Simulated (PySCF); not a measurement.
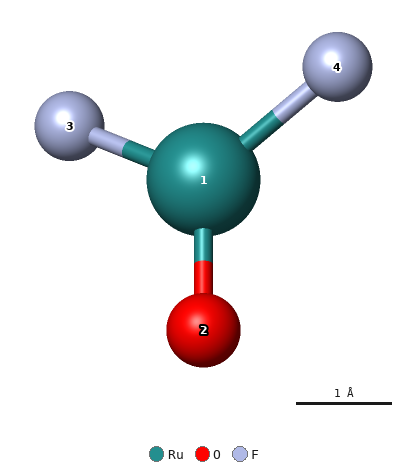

Figure 1. The structure (ball-and-stick view, seen at a tilt; atoms are numbered from 1 in the order of the input). Sticks mark near contacts. Bond lengths as drawn: F–Ru 1.89 Å and O–Ru 1.71 Å.

**RuOF2: single-point calculation**

- system: RuOF2
- method: RKS-based PBE0, Ru def2-TZVP with ECP28, O def2-TZVP, F def2-TZVP; non-relativistic Hamiltonian with a scalar-relativistic core potential; density fitting (PySCF 2.14.0)

The input:
```python
from pyscf import gto, scf, dft
mol = gto.M(atom='''
Ru    -0.000000     0.000000    -0.054880
O     -0.000000     0.000000    -1.764880
F     -1.636790     0.000000     0.890120
F      1.636790     0.000000     0.890130''',
    basis={'Ru': 'def2-TZVP', 'O': 'def2-TZVP', 'F': 'def2-TZVP'},
    ecp={'Ru': 'def2-TZVP'},
    charge=0, spin=0)
mf = dft.RKS(mol, xc='PBE0')
mf.grids.atom_grid = (50, 194)
aux = {'Ru': 'def2-universal-JKFIT', 'O': 'def2-universal-JKFIT', 'F': 'def2-universal-JKFIT'}
mf = mf.density_fit(auxbasis=aux)
mf.conv_tol = 1e-08
mf.diis_space = 10
mf.max_cycle = 60
mf.init_guess = 'minao'
mf.verbose = 4
mf.kernel()
```

The script is an equivalent of the set-up of the self-consistent field. The run itself was carried out by a driver, which started from the orbitals of the step before it where there was one and computed the further properties.

Run as:
```bash
OMP_NUM_THREADS=4 python axn.py task.json out
```

What the program printed:
```
init E= -361.642751201862
  HOMO = -0.606709160945697  LUMO = -0.574028401829633  gap/eV = 0.88929
cycle= 1 E= -369.417306638984  delta_E= -7.77  |g|= 1.06  |ddm|= 4.17
  HOMO = -0.125049369865025  LUMO = -0.101443908649294  gap/eV = 0.64234
cycle= 2 E= -368.647615645883  delta_E= 0.77  |g|= 2.26  |ddm|= 1.71
  HOMO = -0.274841787220205  LUMO = -0.158418517737239  gap/eV = 3.16804
cycle= 3 E= -369.535285120145  delta_E= -0.888  |g|= 0.691  |ddm|= 1.33
  HOMO = -0.29558290827821  LUMO = -0.202066672500624  gap/eV = 2.54471
cycle= 4 E= -369.6055541746  delta_E= -0.0703  |g|= 0.318  |ddm|= 0.388
  HOMO = -0.325998550492268  LUMO = -0.221694666342408  gap/eV = 2.83825
cycle= 5 E= -369.613271567931  delta_E= -0.00772  |g|= 0.24  |ddm|= 0.231
  HOMO = -0.310422280993376  LUMO = -0.203348940528446  gap/eV = 2.91361
cycle= 6 E= -369.623358859665  delta_E= -0.0101  |g|= 0.0105  |ddm|= 0.118
  HOMO = -0.311172708711234  LUMO = -0.203839279591534  gap/eV = 2.92069
cycle= 7 E= -369.623417091587  delta_E= -5.82e-05  |g|= 0.00777  |ddm|= 0.0224
  HOMO = -0.311371632226326  LUMO = -0.203821794824854  gap/eV = 2.92658
cycle= 8 E= -369.623434448491  delta_E= -1.74e-05  |g|= 0.00421  |ddm|= 0.0102
  HOMO = -0.311420951477091  LUMO = -0.203591748545875  gap/eV = 2.93418
cycle= 9 E= -369.623440926569  delta_E= -6.48e-06  |g|= 0.00037  |ddm|= 0.00764
  HOMO = -0.311442930229959  LUMO = -0.203585742397923  gap/eV = 2.93494
cycle= 10 E= -369.623441038247  delta_E= -1.12e-07  |g|= 0.000241  |ddm|= 0.00161
  HOMO = -0.311434127499587  LUMO = -0.203585405467557  gap/eV = 2.93471
cycle= 11 E= -369.623441048607  delta_E= -1.04e-08  |g|= 6.43e-05  |ddm|= 0.000128
  HOMO = -0.311432673423327  LUMO = -0.203585283474553  gap/eV = 2.93468
cycle= 12 E= -369.623441049094  delta_E= -4.87e-10  |g|= 3.72e-05  |ddm|= 4.89e-05
  HOMO = -0.311431376787473  LUMO = -0.203585312567455  gap/eV = 2.93464
```

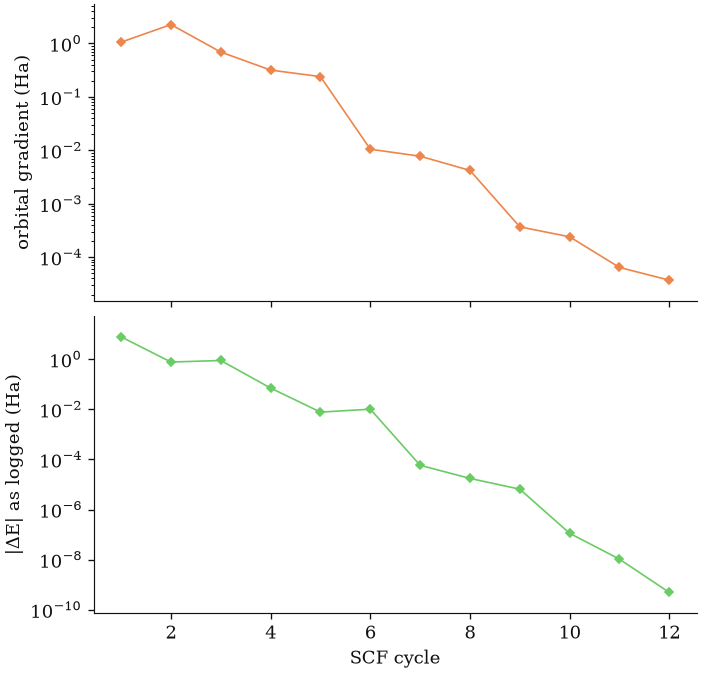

Figure 2. Convergence of the self-consistent field: orbital gradient and size of the energy change against the SCF cycle. The residual comes down, with one marked jump up, by a factor of about 2, at step 2.

```
Extra cycle  E= -369.623441047626  delta_E= 1.47e-09  |g|= 0.000101  |ddm|= 6.58e-05
converged SCF energy = -369.623441047626
```

Summary:

| quantity | value |
| --- | --- |
| outcome | converged |
| SCF energy | −369.623441 hartree |
| hardware | 4 threads of Arm Neoverse V2, 112 GiB of memory available, shared host |
| wall time | 8.7 s (CPU time 28 s) |
| peak memory | 0.55 GiB |

Notes:

The run takes a singlet; with an open-shell metal another spin state may lie lower.
